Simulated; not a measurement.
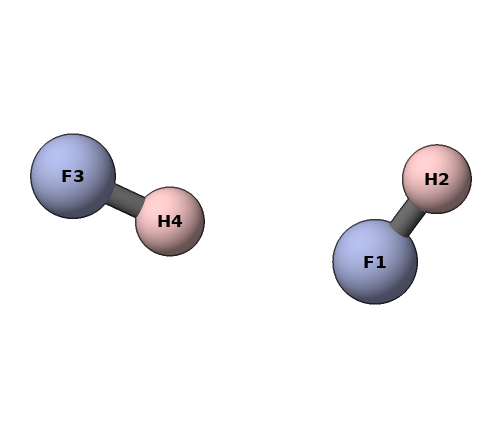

The questions are on Mulliken charges. The geometry was computed by an optimisation with PBE0-D4/def2-TZVP. Method: RKS PBE0-D4/def2-TZVP.

List the Mulliken charges.

| atom | value (e) |
| --- | --- |
| F1 | −0.40 |
| H2 | 0.43 |
| F3 | −0.43 |
| H4 | 0.41 |

Mulliken values depend strongly on the basis set and can even reverse the polarity of a bond.

Timing: the PBE0-D4/def2-TZVP relaxation behind this (4 atoms in its input) took 5.5 s on 2 threads of Intel Xeon 6975P-C. The host was shared, so the time is rough. The program was a development build.
